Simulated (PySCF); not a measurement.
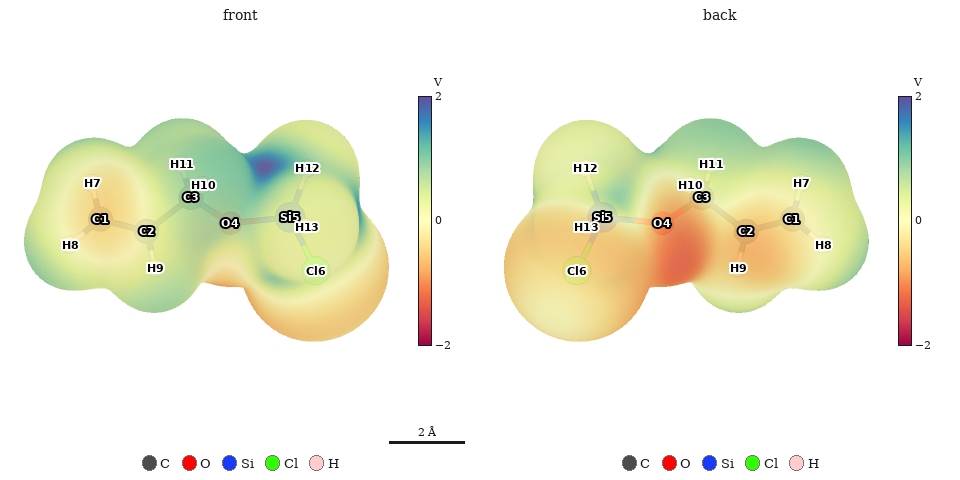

Figure 1: C$_{3}$H$_{7}$ClOSi (SMILES C=CCO[SiH2]Cl). The molecular electrostatic potential painted on the density surface at 0.002 e/bohr³, seen from the front and from behind; red is negative and blue positive.

Geometry: GFN2-xTB.

Computed with wB97X-D/def2-SVPD, SCF density, gas phase in PySCF 2.14.0.

The calculation's input:

```
{"job": {"kind": "uv", "xc": "wB97X-D", "basis": "def2-SVPD", "nstates": 8, "ntriplets": 3}, "charge": 0, "multiplicity": 1}
C     -2.621389     0.148334    -0.302085
C     -1.403185    -0.317136    -0.497795
C     -0.255537    -0.110946     0.442538
O      0.868481     0.328810    -0.273103
Si     2.442993     0.110330    -0.001190
Cl     3.279925     1.032736    -1.556670
H     -2.875230     0.724447     0.572617
H     -3.418217    -0.035858    -1.001525
H     -1.154518    -0.886224    -1.382746
H     -0.024730    -1.057358     0.950719
H     -0.506388     0.634118     1.206311
H      2.870476     0.737575     1.246578
H      2.792932    -1.308342    -0.005119
```

Run with:

```sh
OMP_NUM_THREADS=1 python probes_run.py task.json out
```

Question: Where is the surface potential most negative and most positive?

Answer: The most negative region (about −1.3 V) lies over O4, the most positive (about +1.7 V) over Si5. O4 is a likely acceptor of a hydrogen bond.

Question: How polar is the molecule by this calculation?

Answer: Its dipole moment is 2.34 D.

The TDDFT wB97X-D/def2-SVPD run behind this (13 atoms in its input) needed 97 s (wall time) on one thread of Intel Xeon at 2.5 GHz, with a peak memory of 0.82 GiB. The host was shared, so the time is rough.
